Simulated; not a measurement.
**PbS2 (model cell, started as fluorite): a soft mode frozen in**

Aim: this structure of PbS2 (model cell, started as fluorite) is to be tested for unstable modes, and one is followed downhill.

Main program and level: unnamed code; DFT PBEsol, scalar-relativistic, plane waves, PAW.

The structure was built from a prototype and need not be the compound's stable phase.

## (1) The structure

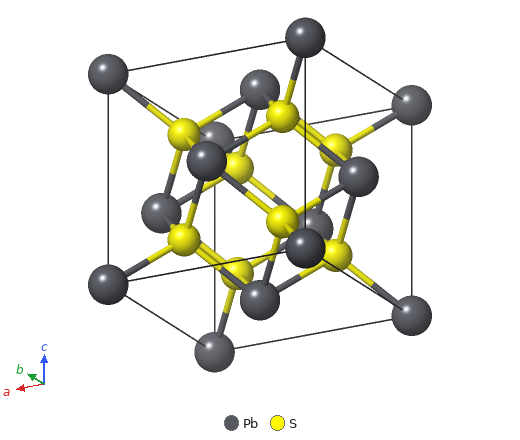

The cell as given, from a free direction (lead dark grey, sulfur yellow). This picture shows the conventional cell, with its axes. Some periodic images of atoms are drawn too.

## (2) Response at finite wavevector

The cell comes from relaxations at this level that are not shown. Stability and thermal properties need the whole zone. Linear response on a 4×4×4 q mesh gives force constants as far as a supercell of that size would.

File input.yaml:

```yaml
crystal:
  lattice:
    - [0.0, 3.3238060899, 3.3238060899]
    - [3.3238060899, 0.0, 3.3238060899]
    - [3.3238060899, 3.3238060899, 0.0]
  atoms:
    - { symbol: Pb, position: [0.0, 0.0, 0.0] }
    - { symbol: S, position: [0.25, 0.25, 0.25] }
    - { symbol: S, position: [0.75, 0.75, 0.75] }
kpoints:
  mp_grid: { grid: [12, 12, 12] }
hamiltonian:
  xc: pbesol
scf:
  occupations: { method: methfessel_paxton, width: 0.15 }
output:
  eigenvalues: true
phonons:
  method: dfpt
  qmesh: [4, 4, 4]
  temperatures: { t_max: 1000, t_step: 50 }
  qpath:
    path:
      - [[0.0, 0.0, 0.0], [0.5, 0.0, 0.5], [0.625, 0.25, 0.625]]
      - [[0.375, 0.375, 0.75], [0.0, 0.0, 0.0], [0.5, 0.5, 0.5], [0.5, 0.25, 0.75], [0.5, 0.0, 0.5]]
    npoints: 10
```

Command:

```console
$ dft run input.yaml --threads 4 --pin off --max-ram 7168MiB --backend cpu --events-out ev --progress --plain --runs-dir out
```

Numbers of over 12 decimals in the logs are rounded to 6 here.

The program printed:

```text
Warning: phonons: the dynamical matrix that this run interpolates holds no multipole term above the dipole-dipole one, and a site of this crystal is no centre of inversion, so its interpolated transverse optical and acoustic branches and sound speeds can stay off near Gamma, and the density of states and the thermodynamics with them. What a run solves at a wave vector of phonons.qpoints, Gamma apart, where the deck admits one, is free of this, and under fd what a larger phonons.supercell samples
Engine: dft, aarch64-unknown-linux-gnu
Pseudopotentials: kind: paw
Pseudopotential: Pb, paw, valence charge 14, recommended cutoff 420 eV (normal), Pb.paw
Pseudopotential: S, paw, valence charge 6, recommended cutoff 420 eV (normal), S.paw
Functional definition: PBEsol
  exchange = pbesol_x
  correlation = pbesol_c
Crystal: 3 atoms, lattice volume = 73.441 Å³
Basis set: ecut = 420 eV, 1459 PW (Γ), exchange–correlation on 64×64×64 points (8 copies of the dense FFT grid, shifted against one another)
Bands: 17, of which v1, the nominal top of the filled ones, is band 13 counted from 1 (12 counted from 0)
Symmetry: 48 space group operations
k-points: 72 of 1728
Non-local potential: Pb, projectors of the file, l = 0: 2, l = 1: 2, l = 2: 2, l = 3: 2
Non-local potential: S, projectors of the file, l = 0: 2, l = 1: 2, l = 2: 2
PAW form: soft (Blöchl's): semilocal exchange-correlation on the pseudo side does not see the compensation charge
PAW frozen core: Pb, regenerated for the run's functional, and the local potential with it (the file was generated under x = pbe(κ = 0.804, μ = 0.219515), c = pbe(β = 0.066725))
PAW frozen core: S, regenerated for the run's functional, and the local potential with it (the file was generated under x = pbe(κ = 0.804, μ = 0.219515), c = pbe(β = 0.066725))
PAW one-centre angular grid: Pb, 590 points (default); XC on 64 Gauss nodes
PAW one-centre angular grid: S, 110 points (default); XC on 64 Gauss nodes
Initial density: superposition of atomic densities (neutral atoms: chi_scale 0, normalization atom), corrected by the library's trained network
Initial wavefunctions: pseudopotential atomic-orbital guess
Functional: x = pbesol(κ = 0.804, μ = 0.123457), c = pbesol(β = 0.046)
SCF iter   1: F=—  HF=-13523.961316 eV  |F-HF|=—  |Δ(HF+E_count)|=         —  Δρ=5.95e-3  dr2=3.68e-2  ethr=1.77e-3  ⟨swp⟩=7.0  Hψ=6801  notcnv=0
preconditioner: auto → LDOS  [metal: Δε(μ)=0.009 eV  Ē_g=13.017 eV  σ=0.150 eV  W_gap=0.05  n_scr=14 (ndim 8)  ℏωp=22.1 eV  f_vac=0.047  D(μ)=4.28/eV (n_scr^D=50)  β→1.0]
SCF iter   2: F=—  HF=-13523.950727 eV  |F-HF|=—  |Δ(HF+E_count)|=   1.06e-2  S|Δr|=    0.00e0  Δρ=2.08e-3  dr2=6.00e-3  ethr=1.42e-4  ⟨swp⟩=2.1  Hψ=2308  notcnv=0
SCF iter   3: F=—  HF=-13523.949349 eV  |F-HF|=—  |Δ(HF+E_count)|=   1.38e-3  S|Δr|=    0.00e0  Δρ=9.81e-4  dr2=4.23e-4  ethr=2.31e-5  ⟨swp⟩=2.0  Hψ=2080  notcnv=0
SCF iter   4: F=—  HF=-13523.949240 eV  |F-HF|=—  |Δ(HF+E_count)|=   1.09e-4  S|Δr|=    0.00e0  Δρ=1.39e-4  dr2=1.82e-5  ethr=1.63e-6  ⟨swp⟩=2.0  Hψ=1888  notcnv=0
SCF iter   5: F=—  HF=-13523.949235 eV  |F-HF|=—  |Δ(HF+E_count)|=   4.45e-6  S|Δr|=    0.00e0  Δρ=2.52e-5  dr2=3.32e-7  ethr=6.99e-8  ⟨swp⟩=2.0  Hψ=2148  notcnv=0
SCF iter   6: F=—  HF=-13523.949236 eV  |F-HF|=—  |Δ(HF+E_count)|=   1.99e-7  S|Δr|=    0.00e0  Δρ=3.27e-6  dr2=1.16e-8  ethr=1.28e-9  ⟨swp⟩=2.1  Hψ=1724  notcnv=0
SCF iter   7: F=—  HF=-13523.949236 eV  |F-HF|=—  |Δ(HF+E_count)|=  2.89e-10  S|Δr|=    0.00e0  Δρ=4.15e-7  dr2=2.28e-10  ethr=4.46e-11  ⟨swp⟩=2.1  Hψ=2091  notcnv=0
SCF iter   8: F=-13523.949236 eV  HF=-13523.949236 eV  |F-HF|=3.64e-12  |Δ(HF+E_count)|=  7.09e-11  S|Δr|=    0.00e0  Δρ=8.05e-8  dr2=7.09e-12  ethr=1.00e-12  ⟨swp⟩=7.5  Hψ=7406  notcnv=0
SCF 1 converged in 8 iterations: F = -13523.949236 eV  dr2 = 7.09e-12
  greatest PAW one-centre occupation: 0.981 electrons in one spin orbital (limit 2), on the Pb atom at site 0 (counted from 0), in its partial waves of l = 2
Initial density: read from a saved state, or passed on in memory by an earlier SCF of this step, an earlier step, the calling program or the single point that the run made first
iter 1 solved again at ethr=5.94e-7 eV; its pass at ethr=3.10e-3 eV (dr2=1.54e-4 eV) is discarded
SCF iter   1: F=—  HF=-13523.949236 eV  |F-HF|=—  |Δ(HF+E_count)|=         —  Δρ=1.64e-6  dr2=9.16e-10  ethr=5.94e-7  ⟨swp⟩=3.4  Hψ=10023  notcnv=0
eigensolver tolerance schedule: the retry pair's looser diagonalisation over-reported the residual by 168566.59 of it (diagonalisation noise at an unbounded share of the residual, at the tolerance the schedule requests for it); recorded, not acted on — ethr = c·dr2/N_el stays at c = 1.0e-1
preconditioner: auto → LDOS  [metal: Δε(μ)=0.014 eV  Ē_g=12.999 eV  σ=0.150 eV  W_gap=0.08  n_scr=14 (ndim 8)  ℏωp=22.1 eV  f_vac=0.045  D(μ)=4.39/eV (n_scr^D=58)  β→1.0]
SCF iter   2: F=—  HF=-13523.949236 eV  |F-HF|=—  |Δ(HF+E_count)|=   5.71e-8  S|Δr|=    0.00e0  Δρ=2.19e-6  dr2=1.98e-9  ethr=3.52e-12  ⟨swp⟩=3.7  Hψ=3698  notcnv=0
SCF iter   3: F=—  HF=-13523.949236 eV  |F-HF|=—  |Δ(HF+E_count)|=  8.09e-10  S|Δr|=    0.00e0  Δρ=8.52e-7  dr2=2.41e-10  ethr=3.52e-12  ⟨swp⟩=2.0  Hψ=1891  notcnv=0
SCF iter   4: F=—  HF=-13523.949236 eV  |F-HF|=—  |Δ(HF+E_count)|=  8.00e-11  S|Δr|=    0.00e0  Δρ=4.90e-7  dr2=7.87e-11  ethr=1.00e-12  ⟨swp⟩=1.9  Hψ=1795  notcnv=0
SCF iter   5: F=—  HF=-13523.949236 eV  |F-HF|=—  |Δ(HF+E_count)|=  1.82e-11  S|Δr|=    0.00e0  Δρ=2.93e-7  dr2=2.85e-11  ethr=1.00e-12  ⟨swp⟩=1.0  Hψ=1224  notcnv=0
SCF iter   6: F=-13523.949236 eV  HF=-13523.949236 eV  |F-HF|=1.82e-12  |Δ(HF+E_count)|=  1.09e-11  S|Δr|=    0.00e0  Δρ=7.72e-8  dr2=1.96e-12  ethr=1.00e-12  ⟨swp⟩=1.4  Hψ=3165  notcnv=0
SCF 2 converged in 6 iterations: F = -13523.949236 eV  dr2 = 1.96e-12
phonons: the bands overlap, so this run is a metal and interpolates without the dipole-dipole term. If the crystal is really an insulator or semiconductor, its LO-TO splitting is missing
NSCF: frozen V_eff on 72 k-points
NSCF: frozen V_eff on 163 k-points
DFPT response loops at q = (0, 0, 0) (fractional): preconditioner auto → Kerker (q_TF=auto, 2.295 Å⁻¹) (partly filled bands, converged f_vac=0.045); β = 1.00, the filter's whole step (`scf.mixing.beta` (0.50) is not read by the response loops under this deck's `scf.mixing.preconditioner`; to damp them name `kerker` or `kerker_dos`, under which they read `scf.mixing.beta`, and type it under 1.00, their step now; both keys bind the ground state too); Broyden in place of MSR1
NSCF: frozen V_eff on 1872 k-points
DFPT response loops at q = (0, 0, 0.25) (fractional): mixed as the last ones told, above
NSCF: frozen V_eff on 952 k-points
DFPT response loops at q = (0, 0, -0.5) (fractional): mixed as the last ones told, above
NSCF: frozen V_eff on 1020 k-points
DFPT response loops at q = (0, 0.25, 0.25) (fractional): mixed as the last ones told, above
NSCF: frozen V_eff on 3456 k-points
DFPT response loops at q = (0, 0.25, -0.5) (fractional): mixed as the last ones told, above
NSCF: frozen V_eff on 1872 k-points
DFPT response loops at q = (0, 0.25, -0.25) (fractional): mixed as the last ones told, above
NSCF: frozen V_eff on 560 k-points
DFPT response loops at q = (0, -0.5, -0.5) (fractional): mixed as the last ones told, above
NSCF: frozen V_eff on 1020 k-points
DFPT response loops at q = (0.25, -0.5, -0.25) (fractional): mixed as the last ones told, above
SCF converged after 8 iterations
Stability not checked: this state was not tested for a lower state beside it, because cold or Methfessel-Paxton smearing, or corrected tetrahedra, fill the levels in a way that the test cannot read (fill_not_monotonic; see scf.lower_state_search)
Free energy (F): -13523.949236 eV
Harris-Foulkes:  -13523.949236 eV  (|F-HF|=3.64e-12)
Internal energy: -13523.948681 eV  (E = F + TS)
E sigma→0 (E₀):  -13523.949097 eV
Entropy (-TS):   -0.000554 eV (-0.185 meV/atom)
Fermi energy:    6.623675 eV
--- Per-component energies (eV) ---
  E_band       = -70.461720
  E_kinetic    = 498.304401
  E_local      = -1455.741570  (includes V_loc(G=0)·N_el)
  E_nonlocal   = 411.175227
  E_hartree    = 563.134595
  E_xc         = -408.660018
  E_vxc        = -304.092527  (∫ρ·V_xc dr)
  E_paw        = -11424.721980  (= ΣΔE_a)
  E_vpaw       = -346.376456  (= ΣTr[D̂ρ^β])
  E_aug_tail   = 0.000048  (compensation charges beyond the density's cutoff)
  E_ewald      = -1707.625400
  E_core_change = 0.186015  (= ΣΔE_core)
  E_smearing   = -0.000554  (= −TS)
  E_closure    = 0.000000  (closes the sum)
  Σ components = -13523.949236   (vs F -13523.949236, Δ=0.00e0)
--- Band table (eV; the first three rows and the last of 72) ---
  k-point 0: bands = [... 9 lower, 4.2991, 4.2991, 5.4891, 5.4891, 5.4891, 9.2650, 9.2650, 9.2650]
  k-point 1: bands = [... 9 lower, 4.2580, 4.2580, 5.4611, 5.4611, 5.8731, 9.3473, 9.3722, 9.3722]
  k-point 2: bands = [... 9 lower, 4.1557, 4.1557, 5.3776, 5.3776, 6.4880, 9.6849, 9.6849, 9.7027]
  k-point 71: bands = [... 9 lower, 4.2112, 4.2112, 6.3145, 6.9101, 7.0378, 11.1566, 12.0477, 12.0477]
--- Phonons (Γ-DFPT): 2 representative perturbations + reference (Σ response iterations 6) ---
  ASR residual: 6.092e-5 → 0.000e0 eV/Å²; symmetrization residual: 6.831e-6 eV/Å²
  ASR residual per site (eV/Å²): 4.24e-5 6.09e-5 6.09e-5
  Γ frequencies (cm⁻¹): 0.00 0.00 0.00 108.60 108.60 108.60 116.58 116.58 116.58
--- Phonons (arbitrary-q DFPT): 8 irreducible q on the 4×4×4 mesh ---
  q = [0.0000, 0.0000, 0.0000] (star 1, of the zone-centre solve; hermiticity 5.58e-6, symmetrization 6.43e-12): -0.00 -0.00 0.00 108.60 108.60 108.60 116.58 116.58 116.58
  q = [0.0000, 0.0000, 0.2500] (star 8, 2 solved perturbations on 936 of 1728 k-point pairs; hermiticity 2.94e-6, symmetrization 3.43e-7): -63.23 -63.23 -40.57 44.26 89.03 89.03 101.76 108.93 108.93
  q = [0.0000, 0.0000, -0.5000] (star 4, 2 solved perturbations on 476 of 1728 k-point pairs; hermiticity 8.91e-6, symmetrization 5.99e-6): -140.26 -86.24 -80.18 -80.18 74.46 74.46 80.18 99.31 99.31
  q = [0.0000, 0.2500, 0.2500] (star 6, 4 solved perturbations in 1608 linear systems a pass and spin channel, the states on 510 of 1728 k-point pairs; hermiticity 1.15e-6, symmetrization 7.22e-9): -84.95 -36.25 -36.25 28.79 75.38 75.38 91.50 129.37 129.37
  q = [0.0000, 0.2500, -0.5000] (star 24, 4 solved perturbations in 5328 linear systems a pass and spin channel, the states on 1728 of 1728 k-point pairs; hermiticity 1.33e-6, symmetrization 1.04e-7): -150.57 -90.55 -84.17 -34.22 7.58 32.86 86.98 115.46 121.73
  q = [0.0000, 0.2500, -0.2500] (star 12, 4 solved perturbations in 2892 linear systems a pass and spin channel, the states on 936 of 1728 k-point pairs; hermiticity 3.04e-6, symmetrization 2.02e-7): -94.90 -64.07 -44.12 -38.57 29.46 46.19 100.07 109.70 122.18
  q = [0.0000, -0.5000, -0.5000] (star 3, 4 solved perturbations in 886 linear systems a pass and spin channel, the states on 280 of 1728 k-point pairs; hermiticity 6.13e-7, symmetrization 4.91e-8): -217.12 -75.27 -75.27 -59.71 -59.71 62.86 80.92 116.35 116.35
  q = [0.2500, -0.5000, -0.2500] (star 6, 4 solved perturbations in 1544 linear systems a pass and spin channel, the states on 510 of 1728 k-point pairs; hermiticity 2.67e-6, symmetrization 3.25e-7): -159.97 -111.91 -63.90 -49.73 -49.73 70.45 96.06 96.06 112.54
  sum rule: each row above includes the acoustic sum rule's correction from the zone centre's row sums; it moved no ω² by more than (0.72 cm⁻¹)²
  mesh force constants: q→R imaginary residual 5.87e-18; ASR residual 6.092e-5 → 0.000e0 eV/Å²; symmetrization residual 1.776e-15 eV/Å²
  interpolated dispersion: 62 rows × 9 modes
  density of states and harmonic sums: on the 16×16×16 q-mesh, interpolated from the force constants of a 4×4×4 supercell (no non-analytic term)
  largest difference from the sums on the solved wave vectors: F 9.04e-2 eV, S 1.05e-4 and C_V 1.63e-5 eV/K
  zero-point energy: 0.026419 eV/cell   skipped modes (ω ≤ 0): 576, of them read as no rigid motion or as one in doubt: 573 (4.071e0 modes/cell left out, lowest -217.12 cm⁻¹)   left out of the sums: 4.52e-1 of the cell's modes: C_V's classical limit lies that fraction below 3 k_B per atom; for a crystal, a wire or a layer, F and S can be off by more, and a phonons.interpolated_qmesh denser along its periods is the remedy for the sampling
```

Wall time 10 min (4 threads of Arm Neoverse V1, shared host); peak memory 4 GiB.

The column dr2 measures how far the density is from self-consistency, as an energy; F and HF (Harris–Foulkes) agree once it is small.

Numbers from this step:

```yaml
volume_per_atom: 24.48 Å³
gap_on_the_k_mesh: 0 eV
sum_rule_residual_before_enforcement: 6.09e-5 eV/Å²
lowest_frequency_on_the_path: -217.1 cm⁻¹
point_group: m-3m
highest_frequency_on_the_path_or_at_a_solved_wavevector: 129.4 cm⁻¹
highest_optical_mode_at_the_zone_centre_no_lo_to_term: 116.6 cm⁻¹
lowest_optical_zone_centre_mode: 108.6 cm⁻¹
lowest_mode_on_the_q_mesh_acoustic_modes_at_gamma_apart: -217.1 cm⁻¹
```

Frequencies (cm⁻¹) solved at each irreducible wavevector; negative means imaginary. Frequencies by wavevector, by row:

```csv
q in reciprocal lattice units,star,mode 1,mode 2,mode 3,mode 4,mode 5,mode 6,mode 7,mode 8,mode 9
0 0 0,1,0,0,0,108.6,108.6,108.6,116.6,116.6,116.6
0 0 0.25,8,-63.2,-63.2,-40.6,44.3,89,89,101.8,108.9,108.9
0 0 -0.5,4,-140.3,-86.2,-80.2,-80.2,74.5,74.5,80.2,99.3,99.3
0 0.25 0.25,6,-85,-36.2,-36.2,28.8,75.4,75.4,91.5,129.4,129.4
0 0.25 -0.5,24,-150.6,-90.5,-84.2,-34.2,7.6,32.9,87,115.5,121.7
0 0.25 -0.25,12,-94.9,-64.1,-44.1,-38.6,29.5,46.2,100.1,109.7,122.2
0 -0.5 -0.5,3,-217.1,-75.3,-75.3,-59.7,-59.7,62.9,80.9,116.3,116.3
0.25 -0.5 -0.25,6,-160,-111.9,-63.9,-49.7,-49.7,70.5,96.1,96.1,112.5
```

Interpolated from a 4×4×4 q mesh. Phonon branches along the path, in cm⁻¹:

```csv
point,branch 1,branch 2,branch 3,branch 4,branch 5,branch 6,branch 7,branch 8,branch 9
Γ,0,0,0,109,109,109,117,117,117
X,-217,-75,-75,-60,-60,63,81,116,116
U,-171,-91,-90,-61,-41,62,78,114,118
jump to K,-171,-91,-90,-61,-41,62,78,114,118
Γ,0,0,0,109,109,109,117,117,117
L,-140,-86,-80,-80,74,74,80,99,99
W,-160,-112,-64,-50,-50,70,96,96,112
X,-217,-75,-75,-60,-60,63,81,116,116
```

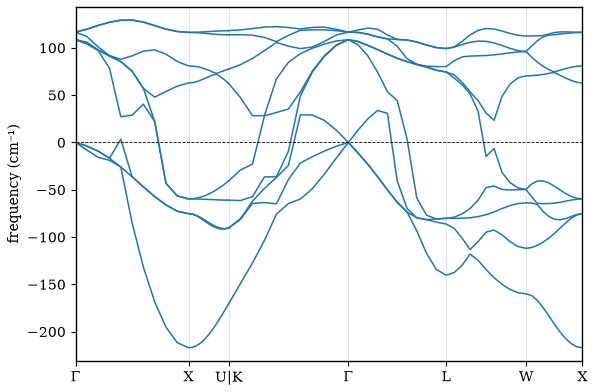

Phonon branches along the path.

Symmetry leaves 8 wavevectors to solve. The lowest mode among them, the acoustic zeros apart, lies at q = (0, -0.5, -0.5) and is imaginary, 217.1i cm⁻¹, so the energy falls along it.

## (3) The mode frozen in, largest atomic shift 0 Å

The mode followed lies at q = (0.25, -0.5, -0.25) with frequency 160.0i cm⁻¹, one of the unstable modes though not the softest. At small amplitude the distorted cell has space group no. 142 by a symmetry search on the positions. The undistorted cell that holds it gives the zero of energy on the same k mesh.

System of this step: PbS2 (model cell, started as fluorite). Symmetry: Fm-3m, No. 225, cubic system. The conventional cell has a = 6.648 Å, b = 6.648 Å, c = 6.648 Å, α = 90.00°, β = 90.00°, γ = 90.00°. Nearest to Pb lie 8 S at 2.88 Å. S has 4 Pb at 2.88 Å nearest. Farther neighbours and most contacts between anions are not listed.

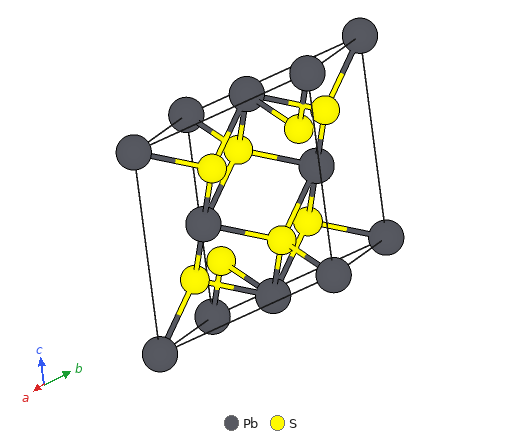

The cell of this step (lead dark grey, sulfur yellow). Some periodic images of atoms are drawn too.

File input.yaml:

```yaml
crystal:
  lattice:
    - [0.0, 0.0, -6.6476121797]
    - [6.6476121797, 0.0, 0.0]
    - [3.3238060899, -6.6476121797, -3.3238060899]
  atoms:
    - { symbol: Pb, position: [0.5, 0.5, 0.0] }
    - { symbol: Pb, position: [0.0, 0.0, 0.0] }
    - { symbol: Pb, position: [0.25, 0.75, 0.5] }
    - { symbol: Pb, position: [0.75, 0.25, 0.5] }
    - { symbol: S, position: [0.625, 0.625, 0.25] }
    - { symbol: S, position: [0.125, 0.125, 0.25] }
    - { symbol: S, position: [0.375, 0.875, 0.75] }
    - { symbol: S, position: [0.875, 0.375, 0.75] }
    - { symbol: S, position: [0.375, 0.375, 0.75] }
    - { symbol: S, position: [0.875, 0.875, 0.75] }
    - { symbol: S, position: [0.125, 0.625, 0.25] }
    - { symbol: S, position: [0.625, 0.125, 0.25] }
kpoints:
  mp_grid: { grid: [6, 6, 6] }
hamiltonian:
  xc: pbesol
scf:
  occupations: { method: methfessel_paxton, width: 0.15 }
output:
  forces: true
  stress: true
  eigenvalues: true
```

The program printed:

```text
[...]
Crystal: 12 atoms, lattice volume = 293.763 Å³
Basis set: ecut = 420 eV, 5783 PW (Γ), exchange–correlation on 90×90×120 points (8 copies of the dense FFT grid, shifted against one another)
Bands: 64, of which v1, the nominal top of the filled ones, is band 52 counted from 1 (51 counted from 0)
Symmetry: 64 space group operations
[...]
k-points: 30 of 216
[...]
k-point 0: bands = [... 48 lower, 6.3143, 6.8537, 6.8537, 6.9099, 6.9099, 7.0377, 7.0377, 7.1023, ... 8 higher]
  k-point 1: bands = [... 48 lower, 6.1129, 6.7771, 6.7771, 6.8499, 6.8917, 6.8917, 7.0580, 7.0580, ... 8 higher]
  k-point 2: bands = [... 48 lower, 6.3432, 6.3432, 6.5721, 6.5721, 6.8647, 6.8647, 7.0892, 7.0892, ... 8 higher]
  k-point 29: bands = [... 48 lower, 5.4428, 5.4428, 6.1754, 6.1754, 7.0524, 7.0524, 7.3429, 7.3429, ... 8 higher]
[key lines of the parts left out:]
SCF converged after 6 iterations
Free energy (F): -54095.789622 eV
Fermi energy:    6.621577 eV
P = ⅓ Tr σ = 0.0031 GPa (0.031 kbar)
```

Run time: 9.8 s. Hardware: 4 threads; peak memory 0.99 GiB.

This step gave:

```yaml
pressure: 0.003103 GPa
energy_from_the_undistorted_cell: 0 meV/atom
```

The run ends at a pressure of 0.00 GPa.

## (4) The mode frozen in, largest atomic shift 0.45 Å

The atoms are moved along the unstable eigenvector, the largest shift by 0.45 Å, with the cell fixed.

File input.yaml:

```yaml
crystal:
  lattice:
    - [0.0, 0.0, -6.6476121797]
    - [6.6476121797, 0.0, 0.0]
    - [3.3238060899, -6.6476121797, -3.3238060899]
  atoms:
    - { symbol: Pb, position: [0.5, 0.5, 0.0] }
    - { symbol: Pb, position: [0.0, 0.0, 0.0] }
    - { symbol: Pb, position: [0.25, 0.75, 0.5] }
    - { symbol: Pb, position: [0.75, 0.25, 0.5] }
    - { symbol: S, position: [0.625, 0.6926934797, 0.25] }
    - { symbol: S, position: [0.125, 0.0573065203, 0.25] }
    - { symbol: S, position: [0.3073065203, 0.875, 0.75] }
    - { symbol: S, position: [0.9426934797, 0.375, 0.75] }
    - { symbol: S, position: [0.4426934797, 0.375, 0.75] }
    - { symbol: S, position: [0.8073065203, 0.875, 0.75] }
    - { symbol: S, position: [0.125, 0.5573065203, 0.25] }
    - { symbol: S, position: [0.625, 0.1926934797, 0.25] }
kpoints:
  mp_grid: { grid: [6, 6, 6] }
hamiltonian:
  xc: pbesol
scf:
  occupations: { method: methfessel_paxton, width: 0.15 }
output:
  forces: true
  stress: true
  eigenvalues: true
```

The program printed:

```text
[...]
Crystal: 12 atoms, lattice volume = 293.763 Å³
Basis set: ecut = 420 eV, 5783 PW (Γ), exchange–correlation on 90×90×120 points (8 copies of the dense FFT grid, shifted against one another)
Bands: 64, of which v1, the nominal top of the filled ones, is band 52 counted from 1 (51 counted from 0)
Symmetry: 16 space group operations
[...]
k-points: 30 of 216
[...]
k-point 0: bands = [... 48 lower, 6.1119, 6.6491, 6.6652, 6.7322, 6.7322, 6.8129, 8.0504, 8.0774, ... 8 higher]
  k-point 1: bands = [... 48 lower, 6.1493, 6.4441, 6.6100, 6.7125, 6.7125, 6.9069, 7.7689, 7.9527, ... 8 higher]
  k-point 2: bands = [... 48 lower, 6.4316, 6.5629, 6.5629, 6.6670, 6.6670, 7.0798, 7.0807, 7.6846, ... 8 higher]
  k-point 29: bands = [... 48 lower, 5.5139, 5.5139, 6.1864, 6.1864, 7.1289, 7.1289, 7.4277, 7.4277, ... 8 higher]
[key lines of the parts left out:]
SCF converged after 7 iterations
Free energy (F): -54096.582311 eV
Fermi energy:    6.622668 eV
P = ⅓ Tr σ = 0.6610 GPa (6.610 kbar)
```

Wall time 11 s (4 threads); peak memory 0.99 GiB.

This step gave:

| Property | Result |
| --- | --- |
| pressure | 0.6610 GPa |
| energy from the undistorted cell | -66.06 meV/atom |

The energy, extrapolated to zero smearing, is -66.06 meV/atom against the undistorted cell.

The run ends at a pressure of 0.66 GPa, with forces up to 0.071 eV/Å.

(Continued in part 2 of 3.)

[Logs are printed without paths, hosts, clocks, repeated set-up lines and the standing remarks that a program may print on its own settings, such as how far it seeks lower states.]

[Hosts, paths, dates, database ids (printed as entryN), source tags and the programs' standing remarks are cut or masked in the printed files.]
